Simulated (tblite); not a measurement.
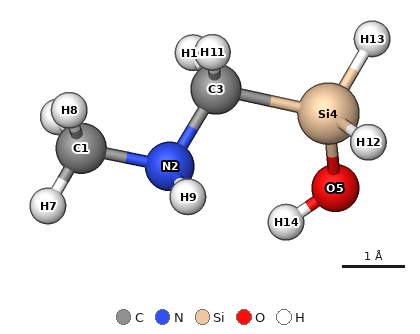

The input geometry (ball-and-stick view, seen at an oblique angle; atoms are numbered from 1 in the order of the input). Bond lengths as drawn: C–H 1.09 to 1.10 Å, C–N 1.47 to 1.48 Å, C–Si 1.91 Å, H–N 1.01 Å, H–O 0.98 Å, H–Si 1.47 to 1.50 Å and O–Si 1.67 Å.

**Run report: C2H9NOSi, geometry relaxation (part 1 of 3)**

- system: C2H9NOSi
- method: GFN2-xTB geometry optimisation, gas phase (tblite 0.8.0)

It belongs to a series of runs on one base structure; here: constitutional isomer.

### Output
```
step      E/eV     max force
  0    -479.30995    1.446
  1    -479.38131    0.654
  2    -479.40571    0.370
  3    -479.41494    0.340
  4    -479.42138    0.211
  5    -479.42464    0.181
  6    -479.42880    0.155
  7    -479.43178    0.152
  8    -479.43408    0.120
  9    -479.43531    0.078
 10    -479.43603    0.066
 11    -479.43652    0.062
 12    -479.43694    0.052
 13    -479.43733    0.056
 14    -479.43768    0.046
 15    -479.43793    0.035
 16    -479.43808    0.026
 17    -479.43821    0.028
 18    -479.43837    0.041
 19    -479.43859    0.047
 20    -479.43884    0.046
 21    -479.43909    0.038
 22    -479.43933    0.039
 23    -479.43957    0.047
 24    -479.43979    0.044
 25    -479.43994    0.032
 26    -479.44005    0.023
 27    -479.44016    0.027
 28    -479.44028    0.031
 29    -479.44038    0.027
 30    -479.44045    0.019
 31    -479.44052    0.023
 32    -479.44059    0.023
 33    -479.44066    0.019
 34    -479.44070    0.014
 35    -479.44074    0.019
 36    -479.44078    0.022
 37    -479.44084    0.024
 38    -479.44090    0.020
 39    -479.44094    0.012
 40    -479.44097    0.012
 41    -479.44099    0.016
 42    -479.44102    0.016
 43    -479.44104    0.009
```

### Trajectory as extended XYZ (Å, eV, eV/Å), 44 frames, from step=0 to step=43
```
14
Properties=species:S:1:pos:R:3:forces:R:3 step=0 energy=-479.30995
C     1.9619   -0.8176   -0.0389   -0.3450   0.1890  -0.4610
N     0.6168   -0.4001   -0.4828    0.5060  -0.4700   1.2700
C    -0.0130    0.4334    0.5572   -0.5350  -0.0410  -0.6230
Si   -1.8122    0.8139    0.0528   -0.9450  -0.4450  -0.0780
O    -2.5514   -0.5653   -0.5248    1.3000   0.3400   0.1420
H     1.8976   -1.4191    0.8712   -0.1430   0.1720  -0.1180
H     2.4168   -1.4272   -0.8193   -0.0120  -0.0080  -0.0190
H     2.6072    0.0547    0.1429    0.0370  -0.1260   0.1210
H     0.7218    0.1284   -1.3377   -0.0780   0.1920  -0.0930
H    -0.0486   -0.0955    1.5163    0.3840  -0.0490  -0.2730
H     0.5222    1.3743    0.6870    0.2410   0.0840   0.2830
H    -1.8207    1.8211   -1.0165    0.0070  -0.0470   0.0070
H    -2.5860    1.3284    1.2268    0.2800  -0.3300  -0.4800
H    -1.9131   -1.2298   -0.8563   -0.6970   0.5400   0.3210
14
Properties=species:S:1:pos:R:3:forces:R:3 step=1 energy=-479.38131
C     1.9570   -0.8149   -0.0455    0.0330   0.0380   0.0060
N     0.6240   -0.4068   -0.4647    0.1020   0.0700   0.0340
C    -0.0207    0.4328    0.5483   -0.2910   0.0850  -0.1710
Si   -1.8257    0.8076    0.0517   -0.4030  -0.0470  -0.0760
O    -2.5328   -0.5605   -0.5228    0.3920   0.4630   0.2430
H     1.8956   -1.4167    0.8695   -0.0930   0.1800  -0.1650
H     2.4166   -1.4274   -0.8195   -0.0380  -0.0060  -0.0700
H     2.6078    0.0529    0.1446    0.0620  -0.0970   0.0940
H     0.7207    0.1311   -1.3390   -0.1650  -0.2470   0.4830
H    -0.0431   -0.0962    1.5124    0.2880   0.0160  -0.3040
H     0.5257    1.3754    0.6910    0.0810  -0.0620   0.2020
H    -1.8207    1.8205   -1.0164   -0.0190  -0.0680   0.0300
H    -2.5820    1.3237    1.2200    0.1620  -0.2870  -0.3420
H    -1.9230   -1.2221   -0.8517   -0.1120  -0.0390   0.0340
14
Properties=species:S:1:pos:R:3:forces:R:3 step=2 energy=-479.40571
C     1.9563   -0.8135   -0.0471    0.1310   0.0170   0.0480
N     0.6278   -0.4072   -0.4594   -0.1460   0.0570  -0.0270
C    -0.0282    0.4343    0.5427   -0.0650   0.1290  -0.0170
Si   -1.8369    0.8051    0.0499    0.1260   0.3470  -0.0170
O    -2.5205   -0.5503   -0.5175   -0.0410   0.0150   0.0630
H     1.8932   -1.4125    0.8658   -0.0750   0.1010  -0.0730
H     2.4158   -1.4275   -0.8210   -0.0540   0.0130  -0.0600
H     2.6091    0.0506    0.1469    0.0970  -0.0480   0.0810
H     0.7172    0.1270   -1.3300   -0.1330  -0.1630   0.2750
H    -0.0361   -0.0960    1.5055    0.1920   0.0080  -0.2470
H     0.5281    1.3746    0.6960   -0.0180  -0.1080   0.1350
H    -1.8210    1.8190   -1.0158   -0.0350  -0.0390   0.0090
H    -2.5778    1.3169    1.2116    0.0260  -0.2090  -0.1620
H    -1.9277   -1.2209   -0.8499   -0.0050  -0.1200  -0.0080
14
Properties=species:S:1:pos:R:3:forces:R:3 step=3 energy=-479.41494
C     1.9580   -0.8125   -0.0474    0.0460   0.0290   0.0240
N     0.6268   -0.4070   -0.4564   -0.1310  -0.0090   0.0280
C    -0.0321    0.4370    0.5400    0.0540   0.0920   0.0380
Si   -1.8387    0.8102    0.0491    0.2340   0.2380  -0.0650
O    -2.5162   -0.5472   -0.5150   -0.1180  -0.0280   0.0390
H     1.8911   -1.4095    0.8635   -0.0550   0.0390  -0.0030
H     2.4146   -1.4273   -0.8224   -0.0560   0.0230  -0.0530
H     2.6113    0.0490    0.1491    0.1090  -0.0120   0.0650
H     0.7138    0.1234   -1.3230   -0.1120  -0.0720   0.0770
H    -0.0303   -0.0959    1.4989    0.1190  -0.0160  -0.1570
H     0.5287    1.3725    0.7001   -0.0170  -0.0560   0.1010
H    -1.8217    1.8178   -1.0155   -0.0360   0.0290  -0.0530
H    -2.5759    1.3110    1.2059   -0.0600  -0.1390  -0.0320
H    -1.9301   -1.2219   -0.8490    0.0220  -0.1190  -0.0090
14
Properties=species:S:1:pos:R:3:forces:R:3 step=4 energy=-479.42138
C     1.9595   -0.8110   -0.0475   -0.0360   0.0280   0.0060
N     0.6241   -0.4077   -0.4525   -0.0440  -0.0280   0.0270
C    -0.0339    0.4406    0.5385    0.1230   0.0240   0.0550
Si   -1.8360    0.8176    0.0467    0.1890   0.0180  -0.0910
O    -2.5144   -0.5447   -0.5120   -0.0340  -0.0470   0.0110
H     1.8883   -1.4064    0.8618   -0.0290  -0.0110   0.0460
H     2.4126   -1.4267   -0.8246   -0.0610   0.0400  -0.0310
H     2.6152    0.0475    0.1521    0.0880   0.0050   0.0390
H     0.7089    0.1197   -1.3169   -0.0980  -0.0150  -0.0720
H    -0.0234   -0.0963    1.4909    0.0430  -0.0510  -0.0210
H     0.5292    1.3702    0.7054    0.0290   0.0370   0.0710
H    -1.8230    1.8178   -1.0167   -0.0280   0.1040  -0.1250
H    -2.5758    1.3036    1.2010   -0.1070  -0.0820   0.0490
H    -1.9319   -1.2247   -0.8483   -0.0360  -0.0220   0.0360
14
Properties=species:S:1:pos:R:3:forces:R:3 step=5 energy=-479.42464
C     1.9596   -0.8098   -0.0474   -0.0510   0.0190   0.0020
N     0.6222   -0.4083   -0.4504    0.0240  -0.0100   0.0160
C    -0.0328    0.4428    0.5387    0.1180  -0.0100   0.0440
Si   -1.8318    0.8212    0.0440    0.0900  -0.0710  -0.0680
O    -2.5137   -0.5441   -0.5102    0.0110   0.0010   0.0190
H     1.8864   -1.4050    0.8616   -0.0140  -0.0240   0.0490
H     2.4105   -1.4256   -0.8262   -0.0600   0.0460  -0.0130
H     2.6186    0.0468    0.1543    0.0510  -0.0030   0.0180
H     0.7047    0.1173   -1.3148   -0.0880  -0.0020  -0.1220
H    -0.0192   -0.0974    1.4866    0.0070  -0.0680   0.0600
H     0.5300    1.3698    0.7093    0.0660   0.0800   0.0550
H    -1.8241    1.8197   -1.0195   -0.0190   0.1160  -0.1370
H    -2.5775    1.2984    1.1993   -0.0910  -0.0720   0.0350
H    -1.9336   -1.2263   -0.8473   -0.0440  -0.0030   0.0430
14
Properties=species:S:1:pos:R:3:forces:R:3 step=6 energy=-479.42880
C     1.9590   -0.8079   -0.0470   -0.0340   0.0010   0.0060
N     0.6203   -0.4089   -0.4477    0.0960   0.0450  -0.0170
C    -0.0291    0.4455    0.5397    0.0720  -0.0290   0.0370
Si   -1.8247    0.8249    0.0391   -0.0460  -0.0900  -0.0150
O    -2.5126   -0.5428   -0.5072    0.0630   0.0270   0.0110
H     1.8836   -1.4035    0.8623    0.0030  -0.0260   0.0290
H     2.4063   -1.4232   -0.8287   -0.0480   0.0420   0.0080
H     2.6242    0.0457    0.1576   -0.0110  -0.0230  -0.0090
H     0.6971    0.1138   -1.3143   -0.0660  -0.0080  -0.1400
H    -0.0134   -0.1004    1.4822   -0.0300  -0.0680   0.1350
H     0.5328    1.3709    0.7158    0.1000   0.0960   0.0320
H    -1.8259    1.8245   -1.0261   -0.0020   0.0810  -0.1010
H    -2.5815    1.2896    1.1971   -0.0410  -0.0680  -0.0240
H    -1.9366   -1.2288   -0.8450   -0.0560   0.0190   0.0500
14
Properties=species:S:1:pos:R:3:forces:R:3 step=7 energy=-479.43178
C     1.9583   -0.8065   -0.0464   -0.0030  -0.0110   0.0050
N     0.6203   -0.4082   -0.4464    0.1040   0.0860  -0.0220
C    -0.0248    0.4473    0.5415    0.0190  -0.0140   0.0380
Si   -1.8197    0.8269    0.0352   -0.1020  -0.0460   0.0150
O    -2.5110   -0.5417   -0.5049    0.0580   0.0520   0.0100
H     1.8815   -1.4028    0.8633    0.0100  -0.0200   0.0020
H     2.4022   -1.4206   -0.8304   -0.0260   0.0230   0.0140
H     2.6282    0.0444    0.1599   -0.0470  -0.0310  -0.0230
H     0.6900    0.1108   -1.3163   -0.0400  -0.0170  -0.1220
H    -0.0095   -0.1039    1.4813   -0.0450  -0.0410   0.1390
H     0.5366    1.3734    0.7213    0.0990   0.0610   0.0160
H    -1.8274    1.8296   -1.0329    0.0110   0.0220  -0.0390
H    -2.5853    1.2816    1.1950   -0.0040  -0.0620  -0.0680
H    -1.9398   -1.2306   -0.8425   -0.0350  -0.0020   0.0350
14
Properties=species:S:1:pos:R:3:forces:R:3 step=8 energy=-479.43408
C     1.9578   -0.8056   -0.0458    0.0190  -0.0140   0.0000
N     0.6218   -0.4059   -0.4459    0.0590   0.1030  -0.0160
C    -0.0208    0.4486    0.5439   -0.0260   0.0180   0.0390
Si   -1.8168    0.8281    0.0323   -0.0760   0.0220   0.0260
O    -2.5093   -0.5401   -0.5030    0.0340   0.0330  -0.0050
H     1.8800   -1.4027    0.8643    0.0100  -0.0120  -0.0220
H     2.3984   -1.4181   -0.8316    0.0030  -0.0060   0.0060
H     2.6306    0.0428    0.1613   -0.0510  -0.0220  -0.0220
H     0.6835    0.1080   -1.3204   -0.0110  -0.0270  -0.0710
H    -0.0074   -0.1074    1.4832   -0.0440   0.0040   0.0890
H     0.5414    1.3763    0.7260    0.0720   0.0000   0.0100
H    -1.8284    1.8339   -1.0390    0.0200  -0.0360   0.0220
H    -2.5887    1.2740    1.1923    0.0100  -0.0480  -0.0800
H    -1.9428   -1.2324   -0.8398   -0.0180  -0.0170   0.0240
14
Properties=species:S:1:pos:R:3:forces:R:3 step=9 energy=-479.43531
C     1.9577   -0.8054   -0.0455    0.0150  -0.0070  -0.0110
N     0.6237   -0.4028   -0.4459    0.0050   0.0780   0.0030
C    -0.0190    0.4496    0.5461   -0.0330   0.0380   0.0310
Si   -1.8165    0.8291    0.0312   -0.0150   0.0440   0.0150
O    -2.5080   -0.5390   -0.5023    0.0040   0.0200  -0.0110
H     1.8795   -1.4030    0.8644    0.0050  -0.0070  -0.0310
H     2.3966   -1.4170   -0.8320    0.0190  -0.0240  -0.0050
H     2.6309    0.0417    0.1616   -0.0280  -0.0050  -0.0130
H     0.6801    0.1063   -1.3242    0.0060  -0.0230  -0.0280
H    -0.0073   -0.1091    1.4860   -0.0360   0.0370   0.0320
H     0.5452    1.3778    0.7285    0.0410  -0.0360   0.0160
H    -1.8285    1.8355   -1.0417    0.0230  -0.0570   0.0450
H    -2.5904    1.2694    1.1896   -0.0050  -0.0290  -0.0560
H    -1.9447   -1.2336   -0.8380   -0.0010  -0.0310   0.0140
14
Properties=species:S:1:pos:R:3:forces:R:3 step=10 energy=-479.43603
C     1.9579   -0.8054   -0.0457    0.0010   0.0020  -0.0190
N     0.6249   -0.3997   -0.4457   -0.0290   0.0340   0.0110
C    -0.0187    0.4508    0.5478   -0.0170   0.0400   0.0170
Si   -1.8166    0.8301    0.0309    0.0330   0.0300   0.0020
O    -2.5072   -0.5380   -0.5022   -0.0050   0.0020  -0.0180
H     1.8793   -1.4035    0.8639    0.0000  -0.0060  -0.0300
H     2.3960   -1.4169   -0.8323    0.0200  -0.0270  -0.0110
H     2.6304    0.0410    0.1614   -0.0020   0.0090  -0.0060
H     0.6785    0.1051   -1.3270    0.0120  -0.0140   0.0030
H    -0.0081   -0.1092    1.4883   -0.0300   0.0530  -0.0060
H     0.5481    1.3780    0.7301    0.0210  -0.0400   0.0260
H    -1.8280    1.8353   -1.0423    0.0230  -0.0480   0.0390
H    -2.5915    1.2666    1.1873   -0.0270  -0.0100  -0.0220
H    -1.9457   -1.2347   -0.8367    0.0010  -0.0250   0.0140
14
Properties=species:S:1:pos:R:3:forces:R:3 step=11 energy=-479.43652
C     1.9579   -0.8054   -0.0462   -0.0110   0.0080  -0.0220
N     0.6252   -0.3971   -0.4453   -0.0380  -0.0090   0.0130
C    -0.0188    0.4523    0.5492    0.0050   0.0280   0.0010
Si   -1.8163    0.8311    0.0308    0.0470  -0.0030  -0.0020
O    -2.5064   -0.5372   -0.5024   -0.0050  -0.0020  -0.0190
H     1.8792   -1.4038    0.8630   -0.0030  -0.0060  -0.0260
H     2.3961   -1.4173   -0.8328    0.0130  -0.0190  -0.0110
H     2.6301    0.0408    0.1612    0.0130   0.0140  -0.0030
H     0.6777    0.1040   -1.3288    0.0110   0.0000   0.0190
H    -0.0093   -0.1082    1.4897   -0.0270   0.0520  -0.0200
H     0.5505    1.3774    0.7317    0.0130  -0.0210   0.0330
H    -1.8272    1.8343   -1.0419    0.0230  -0.0260   0.0180
H    -2.5927    1.2645    1.1852   -0.0420   0.0030   0.0030
H    -1.9465   -1.2358   -0.8355    0.0030  -0.0190   0.0150
14
Properties=species:S:1:pos:R:3:forces:R:3 step=12 energy=-479.43694
C     1.9577   -0.8051   -0.0471   -0.0150   0.0080  -0.0190
N     0.6248   -0.3951   -0.4447   -0.0290  -0.0420   0.0070
C    -0.0188    0.4542    0.5503    0.0250   0.0100  -0.0130
Si   -1.8153    0.8319    0.0306    0.0330  -0.0290   0.0050
O    -2.5058   -0.5364   -0.5029    0.0030  -0.0060  -0.0190
H     1.8791   -1.4042    0.8617   -0.0040  -0.0050  -0.0210
H     2.3962   -1.4180   -0.8333    0.0000  -0.0040  -0.0080
H     2.6300    0.0407    0.1610    0.0160   0.0110  -0.0050
H     0.6770    0.1030   -1.3298    0.0050   0.0110   0.0280
H    -0.0107   -0.1065    1.4905   -0.0250   0.0410  -0.0170
H     0.5529    1.3767    0.7339    0.0120   0.0060   0.0350
H    -1.8261    1.8329   -1.0415    0.0230  -0.0020  -0.0050
H    -2.5946    1.2625    1.1834   -0.0460   0.0100   0.0140
H    -1.9471   -1.2371   -0.8342    0.0010  -0.0090   0.0180
14
Properties=species:S:1:pos:R:3:forces:R:3 step=13 energy=-479.43733
C     1.9573   -0.8048   -0.0482   -0.0100   0.0030  -0.0100
N     0.6240   -0.3939   -0.4440   -0.0080  -0.0550   0.0010
C    -0.0183    0.4561    0.5512    0.0330  -0.0070  -0.0210
Si   -1.8138    0.8323    0.0306    0.0030  -0.0390   0.0120
O    -2.5050   -0.5357   -0.5037    0.0090  -0.0040  -0.0150
H     1.8788   -1.4046    0.8599   -0.0030  -0.0050  -0.0130
H     2.3963   -1.4186   -0.8341   -0.0120   0.0110  -0.0050
H     2.6304    0.0408    0.1607    0.0090   0.0020  -0.0110
H     0.6763    0.1022   -1.3302   -0.0030   0.0200   0.0300
H    -0.0124   -0.1041    1.4910   -0.0200   0.0220  -0.0040
H     0.5555    1.3761    0.7367    0.0130   0.0290   0.0280
H    -1.8246    1.8317   -1.0412    0.0240   0.0150  -0.0210
H    -2.5972    1.2606    1.1817   -0.0380   0.0120   0.0120
H    -1.9478   -1.2387   -0.8324    0.0030  -0.0070   0.0170
14
Properties=species:S:1:pos:R:3:forces:R:3 step=14 energy=-479.43768
C     1.9568   -0.8044   -0.0494    0.0010  -0.0050   0.0000
N     0.6230   -0.3937   -0.4435    0.0110  -0.0450  -0.0030
C    -0.0172    0.4580    0.5517    0.0270  -0.0160  -0.0170
Si   -1.8123    0.8320    0.0308   -0.0260  -0.0250   0.0140
O    -2.5042   -0.5350   -0.5048    0.0130  -0.0040  -0.0110
H     1.8784   -1.4051    0.8580    0.0000  -0.0040  -0.0040
H     2.3961   -1.4190   -0.8349   -0.0180   0.0210  -0.0070
H     2.6308    0.0409    0.1601   -0.0030  -0.0070  -0.0170
H     0.6755    0.1017   -1.3300   -0.0100   0.0230   0.0280
H    -0.0144   -0.1014    1.4914   -0.0110   0.0020   0.0100
H     0.5584    1.3761    0.7400    0.0120   0.0360   0.0120
H    -1.8227    1.8308   -1.0413    0.0230   0.0200  -0.0240
H    -2.6005    1.2590    1.1802   -0.0240   0.0100   0.0020
H    -1.9483   -1.2404   -0.8305    0.0060  -0.0060   0.0160
```

Timing: the GFN2-xTB geometry optimisation behind this (14 atoms in its input) needed 0.58 s (wall time) on one thread of Intel Xeon at 2.5 GHz, with a peak memory of 0.18 GiB. The host was shared with other jobs.
